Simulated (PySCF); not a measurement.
# C₄H₅N₃Si: what the fields show

Input

```
{"job": {"kind": "nmr", "xc": "PBE0", "basis": "pcSseg-1", "pop": false}, "charge": 0, "multiplicity": 1}
C     -1.944582    -2.099021    -0.108907
C     -0.871417    -1.534395    -0.130437
C      0.361017    -0.830629    -0.142390
N      1.561200    -1.427534    -0.313438
N      2.519315    -0.373579    -0.224799
N      1.910847     0.770393    -0.005314
C      0.580324     0.563563    -0.021286
Si    -0.681355     1.960908     0.101830
H     -2.889964    -2.608503    -0.096463
H      2.477638    -1.357425     0.541393
H      0.044106     3.226322     0.379444
H     -1.635731     1.650209     1.201412
H     -1.431396     2.059691    -1.181046
```

Run with:

```sh
OMP_NUM_THREADS=1 python ens_run.py task.json out
```

Geometry: B3LYP-D3(BJ)/def2-SVP.

Method: PBE0/pcSseg-1, SCF density, gas phase, non-relativistic in PySCF.

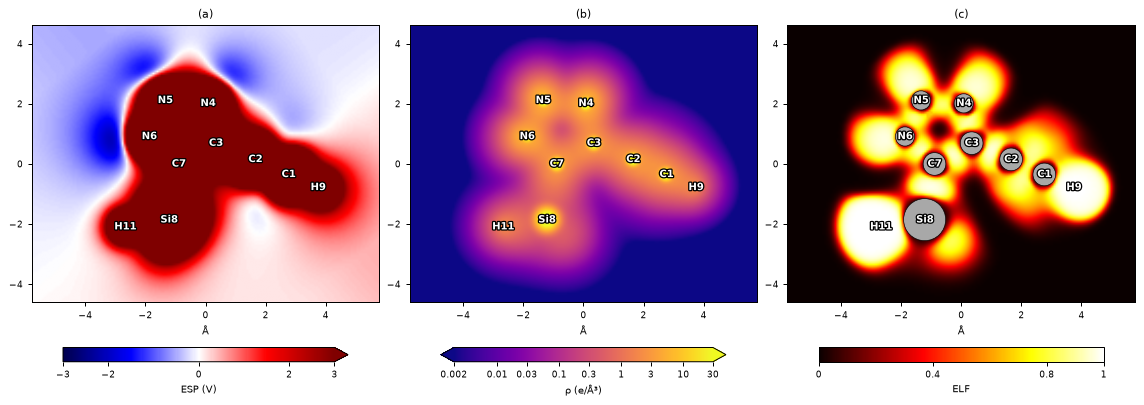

Figure 1. (a) electrostatic potential; (b) electron density; (c) electron localisation function on the plane of atoms N4, C3 and C7. Grey discs cover the atomic cores in the ELF map.

Question: What does the map show?

Answer: The section cuts through C, N, Si and H sites.
C–C (1.21 Å): ρ is about 2.7 e/Å³ halfway; the ELF peaks at about 0.85 between the atoms (a short, multiple covalent bond).
N–N (1.31 Å): ρ is about 2.7 e/Å³ halfway; the ELF peaks at about 0.90 between the atoms (a covalent bond).
C–N (1.35 Å): ρ at the midpoint is about 2.4 e/Å³; the ELF peaks at about 0.90 between the atoms, as expected for a covalent bond.
C–Si (1.89 Å): ρ at the midpoint is about 0.92 e/Å³; the ELF peaks at about 1 between the atoms: a shared electron pair.
C–H (1.07 Å): the density is about 2.1 e/Å³ at the midpoint; the ELF climbs to about 1 towards the hydrogen, as it does in any bond to H; an ordinary covalent bond to hydrogen.
The ELF also peaks beside N6, N4 and N5, away from the bonds: lone-pair regions.
In this plane, outside the dense part of the molecule, the potential is most negative (−2.1 V) near N6.

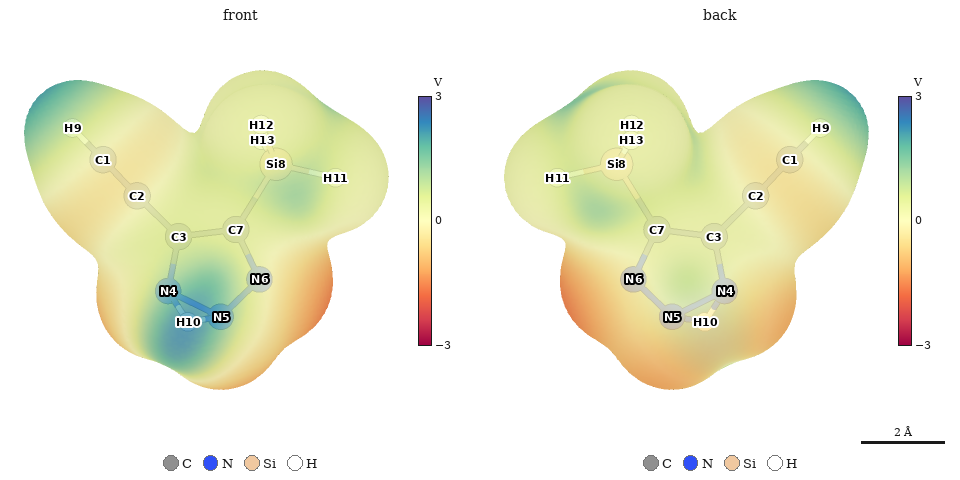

Figure 2. The electrostatic potential painted on the density surface at 0.002 e/bohr³, seen from the front and from behind; the colour scale runs from red (negative) to blue (positive).

Question: Where is the surface potential most negative and most positive?

Answer: The most negative region (about −1.5 V) lies over N6, the most positive (about +2.2 V) over H10. N6 is a likely acceptor of a hydrogen bond.

Question: How polar is the molecule by this calculation?

Answer: Its dipole moment is 3.00 D.

Cost: the PBE0/pcSseg-1 NMR shielding run behind this (13 atoms in its input) took 23 s of wall time on one thread of Arm Neoverse V1, with a peak memory of 0.78 GiB. The host was shared with other jobs.
